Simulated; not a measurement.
# CH$_{3}$F$_{3}$Ti (TiMeF3): what the fields show

```xyz
8

Ti   -0.0018    0.0027   -0.9689
C     0.0021   -0.0029    1.0699
H    -1.0388    0.0308    1.4348
H     0.5537    0.8808    1.4340
H     0.4936   -0.9234    1.4292
F     1.6653   -0.0266   -1.4698
F    -0.8106    1.4640   -1.4607
F    -0.8635   -1.4253   -1.4685
```

Geometry: r2SCAN-D4/def2-SVP.

Method: RKS PBE0-D4/def2-TZVP.

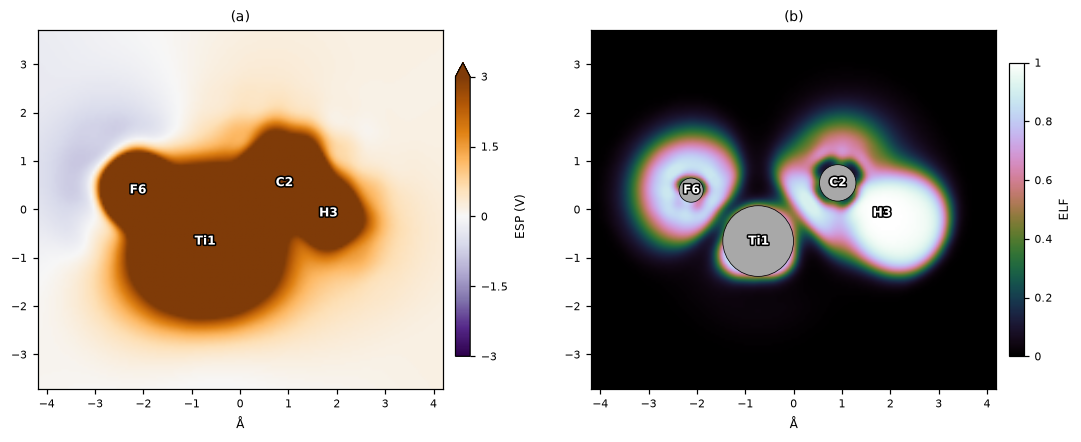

Figure 1. (a) electrostatic potential; (b) ELF on the plane of atoms Ti1, C2 and H3. Grey discs cover the atomic cores in the ELF map.

> Interpret the plot.

The section cuts through Ti, C, H and F sites.
Ti–F (1.74 Å): the ELF peaks at about 0.85 in the valence shell of F, 0.5 Å from its nucleus, and drops to about 0.25 between the two atoms.
C–Ti (2.04 Å): the ELF peaks at about 0.90 in the valence shell of C, 0.7 Å from its nucleus, and is about 0.60 at the midpoint.
C–H (1.10 Å): the ELF climbs to about 1 towards the hydrogen, as it does in any bond to H: an ordinary covalent bond to hydrogen.
In this plane, outside the dense part of the molecule, the potential is most negative (−0.8 V) near F6.

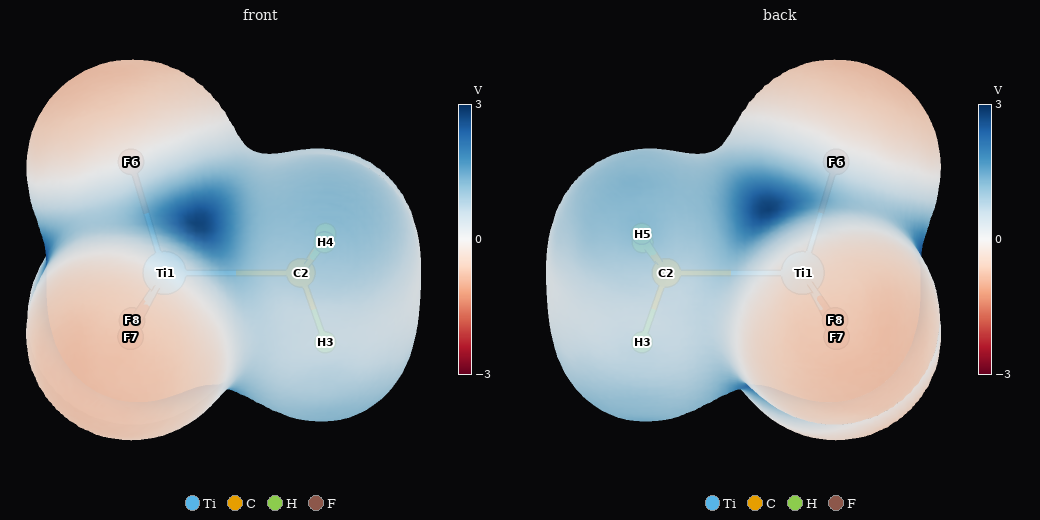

Figure 2. The electrostatic potential painted on the density surface at 0.002 e/bohr³, seen from the front and from behind; the colour scale runs from red (negative) to blue (positive).

> Where is the surface potential most negative and most positive?

The most negative region (about −0.8 V, or −18 kcal/mol for a unit charge) lies over F6, F7 and F8, the most positive (about +2.7 V, or +62 kcal/mol for a unit charge) over Ti1.

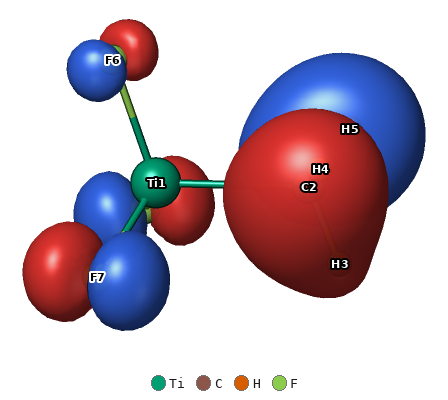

Figure 3. The HOMO−1 at ±0.1 Å⁻³ᐟ² (red and blue are the two phases), seen at a tilt.

> What is the character of this orbital?

Its weight (Hirshfeld) is mainly on C2 (about 40 %), H3 (about 10 %), H4 (about 10 %), H5 (about 10 %), F6 (about 5 %), F7 (about 5 %) and F8 (about 5 %). Its energy is −11.71 eV.

Timing: the PBE0-D4/def2-TZVP single point behind this (8 atoms in its input) took 1.8 s of wall time on 4 threads of Arm Neoverse V2. Command: `dft run in.yaml --threads 4 --pin off --events-out ev --progress --plain --max-ram 3916MiB`. The host was shared with other jobs. The program was a development build.
